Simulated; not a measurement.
# Te2Mo: from the listed structure to its properties, part 2 of 2

The task, for Te2Mo: relax cell and atoms and compute bands, density of states and charges.

DFT PBE+D3(BJ), scalar-relativistic, plane waves, PAW. The steps go on from the part before.

## 4. Electronic structure at the relaxed geometry

input.yaml

```yaml
crystal:
  lattice:
    - [3.4700314887, 0.0, 0.0]
    - [0.0, 6.3315785234, 0.0]
    - [0.0, 0.0, 13.2755757828]
  atoms:
    - { symbol: Mo, position: [0.0, 0.6046469657, 0.4987231295] }
    - { symbol: Mo, position: [0.5, 0.3953530343, 0.9987231295] }
    - { symbol: Mo, position: [0.0, 0.0331176915, 0.0133519761] }
    - { symbol: Mo, position: [0.5, 0.9668823085, 0.5133519761] }
    - { symbol: Te, position: [0.0, 0.8602227053, 0.6611848782] }
    - { symbol: Te, position: [0.5, 0.1397772947, 0.1611848782] }
    - { symbol: Te, position: [0.0, 0.6427067186, 0.1126540882] }
    - { symbol: Te, position: [0.5, 0.3572932814, 0.6126540882] }
    - { symbol: Te, position: [0.0, 0.2928197524, 0.8510049598] }
    - { symbol: Te, position: [0.5, 0.7071802476, 0.3510049598] }
    - { symbol: Te, position: [0.0, 0.2145244511, 0.3989019682] }
    - { symbol: Te, position: [0.5, 0.7854755489, 0.8989019682] }
basis:
  ecutwfc: 420
kpoints:
  mp_grid: { grid: [10, 6, 4] }
  band_path:
    path:
      - [[0.0, 0.0, 0.0], [0.5, 0.0, 0.0], [0.5, 0.5, 0.0], [0.0, 0.5, 0.0], [0.0, 0.0, 0.0], [0.0, 0.0, 0.5], [0.5, 0.0, 0.5], [0.5, 0.5, 0.5], [0.0, 0.5, 0.5], [0.0, 0.0, 0.5]]
      - [[0.5, 0.0, 0.0], [0.5, 0.0, 0.5]]
      - [[0.0, 0.5, 0.0], [0.0, 0.5, 0.5]]
      - [[0.5, 0.5, 0.0], [0.5, 0.5, 0.5]]
    npoints: 10
hamiltonian:
  xc: pbe
  dispersion: d3bj
scf:
  occupations: { method: gaussian, width: 0.1 }
  n_extra_bands: 30
output:
  forces: true
  stress: true
  eigenvalues: true
  populations: true
  dos: { projected: true, de: 0.02, nscf_kmesh: { grid: [15, 9, 6] } }
  bader: false
  write_density: true
  write_potential: true
  elf: true
  volumetric_format: npy
```

Command:

```sh
> dft run input.yaml --threads 8 --pin off --max-ram 22528MiB --backend cpu --events-out ev --progress --plain --runs-dir out
```

Log:

```text
Warning: RAYON_NUM_THREADS=8 ignored (pool sized by the plan → 8); use --threads N
scf.n_extra_bands = 30 over 92 filled bands (N_el = 184.0): the run solves 122 bands
Engine: dft, aarch64-unknown-linux-gnu
Pseudopotentials: kind: paw
Pseudopotential: Mo, paw, valence charge 14, recommended cutoff 420 eV (normal), Mo.paw
Pseudopotential: Te, paw, valence charge 16, recommended cutoff 420 eV (normal), Te.paw
Functional definition: PBE
  parameter kappa = 0.804
  parameter beta = 0.06672455060314922
  exchange = pbe_x(kappa = kappa, mu = beta*pi^2/3)
  correlation = pbe_c(beta = beta)
Crystal: 12 atoms, lattice volume = 291.675 Å³
Basis set: ecut = 420 eV, 5703 PW (Γ), exchange–correlation on 48×90×180 points (8 copies of the dense FFT grid, shifted against one another)
Bands: 122, of which v1, the nominal top of the filled ones, is band 92 counted from 1 (91 counted from 0)
Symmetry: 4 space group operations
Space group: Pmn21 (ITA 31), of the structure as read, at distance tolerance 6.6e-5 Å
k-points: 72 of 240 (time reversal used)
Non-local potential: Mo, projectors of the file, l = 0: 3, l = 1: 2, l = 2: 2, l = 3: 1
Non-local potential: Te, projectors of the file, l = 0: 2, l = 1: 2, l = 2: 2, l = 3: 2
PAW form: soft (Blöchl's): semilocal exchange-correlation on the pseudo side does not see the compensation charge
PAW one-centre angular grid: Mo, 590 points (default); XC on 64 Gauss nodes
PAW one-centre angular grid: Te, 590 points (default); XC on 64 Gauss nodes
Initial density: superposition of atomic densities (neutral atoms: chi_scale 0, normalization atom), corrected by the library's trained network
Initial wavefunctions: pseudopotential atomic-orbital guess
Functional: x = pbe(κ = 0.804, μ = 0.2195149727645171), c = pbe(β = 0.06672455060314922)
SCF iter   1: F=—  HF=-75673.025939 eV  |F-HF|=—  |Δ(HF+E_count)|=         —  Δρ=4.15e-3  dr2=3.31e-2  ethr=1.77e-3  ⟨swp⟩=6.1  Hψ=33476  notcnv=0  defer=575
preconditioner: auto → LDOS  [metal: Δε(μ)=0.022 eV  Ē_g=8.993 eV  σ=0.100 eV  W_gap=0.13  n_scr=84 (ndim 8)  ℏωp=18.4 eV  f_vac=0.011  D(μ)=4.06/eV (n_scr^D=16)  β→1.0]
SCF iter   2: F=—  HF=-75673.043320 eV  |F-HF|=—  |Δ(HF+E_count)|=   1.74e-2  Δρ=1.82e-3  dr2=3.72e-2  ethr=1.80e-5  ⟨swp⟩=2.6  Hψ=16293  notcnv=0  defer=691
SCF iter   3: F=—  HF=-75673.039971 eV  |F-HF|=—  |Δ(HF+E_count)|=   3.35e-3  Δρ=8.73e-4  dr2=8.09e-3  ethr=1.80e-5  ⟨swp⟩=2.0  Hψ=9215  notcnv=0  defer=691
SCF iter   4: F=—  HF=-75673.039084 eV  |F-HF|=—  |Δ(HF+E_count)|=   8.86e-4  Δρ=2.35e-4  dr2=5.85e-4  ethr=4.40e-6  ⟨swp⟩=2.0  Hψ=8563  notcnv=0  defer=691
SCF iter   5: F=—  HF=-75673.039009 eV  |F-HF|=—  |Δ(HF+E_count)|=   7.49e-5  Δρ=4.89e-5  dr2=2.43e-5  ethr=3.18e-7  ⟨swp⟩=2.0  Hψ=8839  notcnv=0  defer=691
SCF iter   6: F=—  HF=-75673.038986 eV  |F-HF|=—  |Δ(HF+E_count)|=   2.36e-5  Δρ=8.94e-6  dr2=4.93e-7  ethr=1.32e-8  ⟨swp⟩=2.0  Hψ=10255  notcnv=0  defer=687
SCF iter   7: F=-75673.038986 eV  HF=-75673.038986 eV  |F-HF|=3.32e-9  |Δ(HF+E_count)|=   5.47e-8  Δρ=2.23e-6  dr2=1.65e-8  ethr=5.43e-11  ⟨swp⟩=16.3  Hψ=67389  notcnv=0
SCF 1 converged in 7 iterations: F = -75673.038986 eV  dr2 = 1.65e-8
NSCF: frozen V_eff on 124 k-points
NSCF: frozen V_eff on 160 k-points
SCF converged after 7 iterations
Free energy (F): -75673.038986 eV
Harris-Foulkes:  -75673.038986 eV  (|F-HF|=3.32e-9)
Internal energy: -75673.018475 eV  (E = F + TS)
E sigma→0 (E₀):  -75673.028730 eV
Entropy (-TS):   -0.020511 eV (-1.709 meV/atom)
Fermi energy:    13.312314 eV
--- Per-component energies (eV) ---
  E_band       = -2203.599268
  E_kinetic    = 3220.901807
  E_local      = -14001.662712  (includes V_loc(G=0)·N_el)
  E_nonlocal   = -1906.321173
  E_hartree    = 7929.821237
  E_xc         = -1733.261366
  E_vxc        = -1756.233993  (∫ρ·V_xc dr)
  E_paw        = -50107.274636  (= ΣΔE_a)
  E_vpaw       = -3619.923085  (= ΣTr[D̂ρ^β])
  E_aug_tail   = -0.001247  (compensation charges beyond the density's cutoff)
  E_ewald      = -19068.607602
  E_disp       = -6.612784  (pairwise vdW)
  E_smearing   = -0.020511  (= −TS)
  E_closure    = 0.000000  (closes the sum)
  Σ components = -75673.038986   (vs F -75673.038986, Δ=0.00e0)
--- Forces (eV/Å), atoms counted from 1 ---
  atom   1  Mo     0.00000000     0.00122480     0.00192221
  atom   2  Mo     0.00000000    -0.00122480     0.00192221
  atom   3  Mo     0.00000000     0.00168783    -0.00382419
  atom   4  Mo     0.00000000    -0.00168783    -0.00382419
  atom   5  Te     0.00000000     0.00050354     0.00098582
  atom   6  Te     0.00000000    -0.00050354     0.00098582
  atom   7  Te     0.00000000     0.00223051    -0.00182281
  atom   8  Te     0.00000000    -0.00223051    -0.00182281
  atom   9  Te     0.00000000    -0.00084846    -0.00030959
  atom  10  Te    -0.00000000     0.00084846    -0.00030959
  atom  11  Te     0.00000000     0.00205407     0.00305351
  atom  12  Te     0.00000000    -0.00205407     0.00305351
  max |Σ_I F_I| component: 9.90e-6 eV/Å
--- Stress (GPa, compression-positive) ---
        0.007735      -0.000000       0.000000
       -0.000000       0.012986      -0.000000
        0.000000      -0.000000      -0.007612
  P = ⅓ Tr σ = 0.0044 GPa (0.044 kbar)
--- Band table (eV; the first three rows and the last of 72) ---
  k-point 0: bands = ["-47.8245", "-47.8245", "-47.7638", "-47.7638", "-23.8444", "-23.8438", "-23.8328", "-23.8321", "-23.8268", "-23.8259", "-23.8166", "-23.8160", "-23.8065", "-23.8060", "-23.7929", "-23.7906", "-23.7869", "-23.7867", "-23.7770", "-23.7769", "-23.7751", "-23.7743", "-23.7734", "-23.7718", "-23.7630", "-23.7629", "-23.7610", "-23.7607", "-23.7587", "-23.7577", "-23.7481", "-23.7471", "-23.7325", "-23.7324", "-23.7197", "-23.7196", "-23.6976", "-23.6973", "-23.6886", "-23.6885", "-23.6826", "-23.6823", "-23.6765", "-23.6765", "-22.0812", "-22.0812", "-21.9822", "-21.9821", "-21.9697", "-21.9697", "-21.8162", "-21.8162", "-21.8120", "-21.8118", "-21.6568", "-21.6568", "-0.1546", "0.3347", "0.7404", "1.5300", "1.7336", "1.9681", "2.0464", "2.3596", "7.1138", "7.2467", "7.5849", "7.9515", "8.5139", "8.8270", "8.9257", "9.0914", "9.5068", "10.5744", "10.6074", "10.6695", "10.7126", "10.7281", "11.0601", "11.1408", "11.2723", "11.4325", "11.8132", "11.9763", "12.2421", "12.4201", "12.6066", "12.7975", "12.8982", "13.0310", "13.3649", "13.6531", "13.7010", "13.9283", "14.0707", "14.2105", "14.3523", "15.0814", "15.1559", "15.2064", "15.4956", "16.0230", "16.0347", "16.2108", "16.2368", "16.4952", "16.6643", "16.9377", "17.7562", "17.8505", "18.3396", "18.6712", "19.0224", "19.3983", "19.4538", "20.1255", "20.6156", "20.7853", "20.8759", "21.2870", "21.3825", "21.4986"]
  k-point 1: bands = ["-47.8245", "-47.8245", "-47.7638", "-47.7638", "-23.8443", "-23.8439", "-23.8327", "-23.8322", "-23.8267", "-23.8260", "-23.8165", "-23.8161", "-23.8064", "-23.8061", "-23.7926", "-23.7910", "-23.7868", "-23.7867", "-23.7770", "-23.7769", "-23.7749", "-23.7743", "-23.7732", "-23.7720", "-23.7630", "-23.7629", "-23.7609", "-23.7607", "-23.7585", "-23.7578", "-23.7479", "-23.7473", "-23.7324", "-23.7324", "-23.7197", "-23.7196", "-23.6976", "-23.6974", "-23.6885", "-23.6885", "-23.6826", "-23.6824", "-23.6765", "-23.6765", "-22.0812", "-22.0812", "-21.9822", "-21.9821", "-21.9697", "-21.9697", "-21.8162", "-21.8162", "-21.8120", "-21.8119", "-21.6568", "-21.6568", "-0.1120", "0.1967", "0.9220", "1.4560", "1.7371", "1.8322", "2.1793", "2.3430", "7.1672", "7.3768", "7.4752", "8.0406", "8.3400", "8.4303", "9.0142", "9.3305", "9.6939", "10.5932", "10.6769", "10.6933", "10.7116", "10.7155", "10.7261", "11.2881", "11.3348", "11.3773", "11.8137", "11.9190", "12.2854", "12.4599", "12.5906", "12.5950", "13.0603", "13.1516", "13.2944", "13.6258", "13.7167", "13.8573", "14.0934", "14.1924", "14.4935", "15.0898", "15.1235", "15.1892", "15.4210", "15.6711", "16.1483", "16.3217", "16.4473", "16.5055", "16.6032", "16.8128", "17.9399", "17.9642", "18.3773", "18.5910", "19.0265", "19.0539", "19.5392", "20.2543", "20.4512", "20.5094", "20.8637", "21.3610", "21.4949", "21.7411"]
  k-point 2: bands = ["-47.8245", "-47.8245", "-47.7638", "-47.7638", "-23.8441", "-23.8441", "-23.8324", "-23.8324", "-23.8263", "-23.8263", "-23.8163", "-23.8163", "-23.8063", "-23.8063", "-23.7918", "-23.7918", "-23.7868", "-23.7868", "-23.7769", "-23.7769", "-23.7745", "-23.7745", "-23.7727", "-23.7727", "-23.7630", "-23.7630", "-23.7608", "-23.7608", "-23.7582", "-23.7582", "-23.7476", "-23.7476", "-23.7324", "-23.7324", "-23.7197", "-23.7197", "-23.6975", "-23.6975", "-23.6885", "-23.6885", "-23.6825", "-23.6825", "-23.6765", "-23.6765", "-22.0812", "-22.0812", "-21.9822", "-21.9822", "-21.9697", "-21.9697", "-21.8162", "-21.8162", "-21.8119", "-21.8119", "-21.6568", "-21.6568", "0.0115", "0.0115", "1.2201", "1.2201", "1.7563", "1.7563", "2.2874", "2.2874", "7.3008", "7.3008", "7.7463", "7.7463", "8.2704", "8.2704", "9.1857", "9.1857", "10.2336", "10.2336", "10.6414", "10.6414", "10.6953", "10.6953", "11.0044", "11.0044", "11.4326", "11.4326", "11.8351", "11.8351", "12.4062", "12.4062", "12.5376", "12.5376", "13.1568", "13.1568", "13.4497", "13.4497", "13.7724", "13.7724", "14.1453", "14.1453", "14.7768", "14.7768", "15.2864", "15.2864", "15.3309", "15.3309", "16.4126", "16.4126", "16.5175", "16.5175", "16.5475", "16.5475", "18.1695", "18.1695", "18.4142", "18.4142", "18.9014", "18.9014", "19.8041", "19.8041", "20.4022", "20.4022", "21.1827", "21.1827", "21.9313", "21.9313"]
  k-point 71: bands = ["-47.7906", "-47.7906", "-47.7864", "-47.7864", "-23.8466", "-23.8466", "-23.8310", "-23.8310", "-23.8159", "-23.8159", "-23.8153", "-23.8153", "-23.8015", "-23.8015", "-23.7976", "-23.7976", "-23.7871", "-23.7871", "-23.7792", "-23.7792", "-23.7749", "-23.7749", "-23.7701", "-23.7701", "-23.7596", "-23.7596", "-23.7555", "-23.7555", "-23.7487", "-23.7487", "-23.7410", "-23.7410", "-23.7346", "-23.7346", "-23.7307", "-23.7307", "-23.6941", "-23.6941", "-23.6891", "-23.6891", "-23.6807", "-23.6807", "-23.6761", "-23.6761", "-22.1163", "-22.1163", "-22.1071", "-22.1071", "-21.8951", "-21.8951", "-21.8897", "-21.8897", "-21.7156", "-21.7156", "-21.7151", "-21.7151", "2.0813", "2.0813", "2.2001", "2.2001", "2.4517", "2.4517", "2.4950", "2.4950", "7.1676", "7.1676", "7.2245", "7.2245", "8.1477", "8.1477", "8.2564", "8.2564", "9.5031", "9.5031", "9.7275", "9.7275", "10.4900", "10.4900", "10.5329", "10.5329", "10.8856", "10.8856", "10.9602", "10.9602", "11.2735", "11.2735", "11.4138", "11.4138", "12.1410", "12.1410", "12.2342", "12.2342", "14.2126", "14.2126", "14.3120", "14.3120", "14.8541", "14.8541", "14.9548", "14.9548", "15.3482", "15.3482", "15.5424", "15.5424", "16.4650", "16.4650", "16.6539", "16.6539", "17.8360", "17.8360", "17.9373", "17.9373", "18.3744", "18.3744", "18.6265", "18.6265", "19.1985", "19.1985", "19.8841", "19.8841", "20.2735", "20.2735"]
--- Löwdin populations: 12 sites ---
  site symbol       q [e]
     0     Mo     14.0378
     1     Mo     14.0378
     2     Mo     14.0366
     3     Mo     14.0366
     4     Te     15.8547
     5     Te     15.8547
     6     Te     15.9107
     7     Te     15.9107
     8     Te     15.8619
     9     Te     15.8619
    10     Te     15.9144
    11     Te     15.9144
  spilling = 0.004173 (of n_electrons = 184.000000)
```

Run time: 6.3 min. Hardware: 8 threads of Arm Neoverse N1, shared host; peak memory 4.6 GiB.

By site:

```csv
atom,Löwdin electrons
Mo1,14.04
Mo2,14.04
Mo3,14.04
Mo4,14.04
Te5,15.85
Te6,15.85
Te7,15.91
Te8,15.91
Te9,15.86
Te10,15.86
Te11,15.91
Te12,15.91
```

The Löwdin counts miss 0.77 of the 184 electrons, which the atomic orbitals do not span, so they are no charges.

bands.tsv at the labelled points (eV, zero at the Fermi level; the bands nearest the Fermi level):

```tsv
point	band 89	band 90	band 91	band 92	band 93	band 94	band 95	band 96
Γ	-0.41	-0.28	0.05	0.34	0.39	0.62	0.76	0.90
X	-1.70	-1.70	-1.45	-1.45	0.90	0.90	1.09	1.09
S	-1.17	-1.17	-1.09	-1.09	0.94	0.94	0.97	0.97
Y	-0.97	-0.95	-0.66	-0.43	-0.11	-0.08	0.69	0.82
Γ	-0.41	-0.28	0.05	0.34	0.39	0.62	0.76	0.90
Z	-0.16	-0.16	0.14	0.14	0.46	0.46	0.83	0.83
U	-1.65	-1.65	-1.55	-1.55	0.87	0.87	1.07	1.07
R	-1.17	-1.17	-1.08	-1.08	0.90	0.90	1.00	1.00
T	-0.98	-0.98	-0.46	-0.46	-0.05	-0.05	0.74	0.74
Z	-0.16	-0.16	0.14	0.14	0.46	0.46	0.83	0.83
X	-1.70	-1.70	-1.45	-1.45	0.90	0.90	1.09	1.09
U	-1.65	-1.65	-1.55	-1.55	0.87	0.87	1.07	1.07
Y	-0.97	-0.95	-0.66	-0.43	-0.11	-0.08	0.69	0.82
T	-0.98	-0.98	-0.46	-0.46	-0.05	-0.05	0.74	0.74
S	-1.17	-1.17	-1.09	-1.09	0.94	0.94	0.97	0.97
R	-1.17	-1.17	-1.08	-1.08	0.90	0.90	1.00	1.00
```

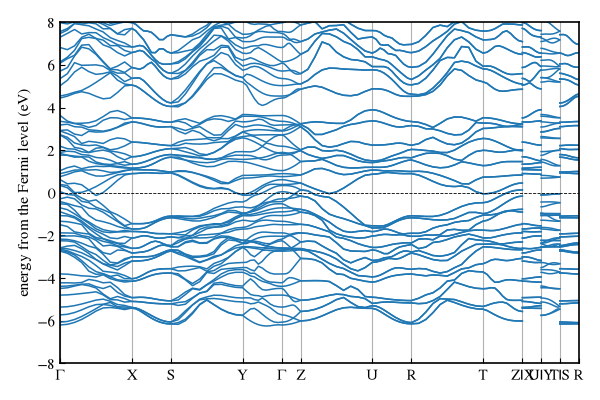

Bands along the path. Deeper bands lie below the window drawn.

States per cell in windows of 1 eV, from dos.tsv and pdos.tsv (zero at the Fermi level):

| from | to | total | Mo 4d | Te 5p |
| --- | --- | --- | --- | --- |
| -6 | -5 | 7.74 | 1.60 | 5.46 |
| -5 | -4 | 8.02 | 1.95 | 5.38 |
| -4 | -3 | 10.08 | 3.23 | 6.01 |
| -3 | -2 | 12.30 | 5.33 | 6.33 |
| -2 | -1 | 12.66 | 6.24 | 5.83 |
| -1 | 0 | 4.63 | 2.28 | 2.12 |
| 0 | 1 | 7.04 | 4.31 | 2.40 |
| 1 | 2 | 10.58 | 6.20 | 3.45 |
| 2 | 3 | 8.82 | 3.90 | 4.05 |
| 3 | 4 | 5.63 | 2.19 | 2.77 |
| 4 | 5 | 2.95 | 0.20 | 0.40 |
| 5 | 6 | 5.92 | 0.25 | 0.59 |

Below -6 eV lie 129 or so more states.

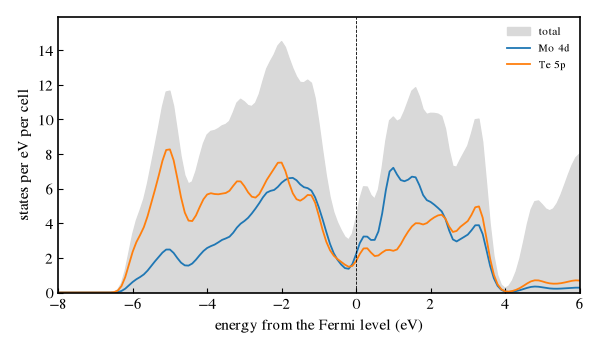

Total and projected density of states, smoothed over about 0.40 eV.

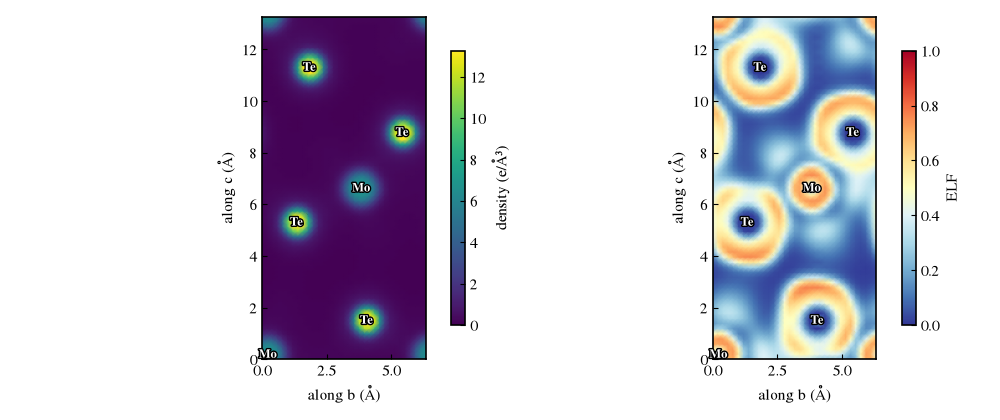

Density (left) and ELF (right) in a lattice plane of the grid's cell (edges 6.33 and 13.28 Å, at 0.000 of the third edge), which holds Mo and Te. Only atoms in the plane are labelled; the density scale stops at 13.26 e/Å³. Both are smooth fields of the valence electrons: close to the nuclei they are not physical.

Outside the cores ELF peaks at 0.77 beside Te, off the lines to its neighbours, 1.4 Å from Te; 0.70 on the Te–Mo line, 1.2 Å from Te.

## 5. Results

The summary covers parts 1 to 2. Changes of volume or cell count from the first structure of part 1.

| quantity | value |
| --- | --- |
| relaxed cell | a = 3.470 Å, b = 6.332 Å, c = 13.276 Å, α = 90.00°, β = 90.00°, γ = 90.00° |
| space group (0.01 Å) | Pmn2_1 (No. 31) |
| volume | 24.31 Å³/atom |
| gap | none (metal) |
| states at the Fermi level | 4.53 per eV per cell |

**Reading.** The cell shrank by 3.6 % in volume on relaxing. The shape changed too: the edges of the input's cell moved by +0.2, +0.4, -4.1 %. It comes out metallic. Of the projected weight within 0.25 eV of the Fermi level, the largest part is Mo 4d (53 %) and Te 5p (44 %). Spin-orbit coupling is left out, which matters for the bands of Te.
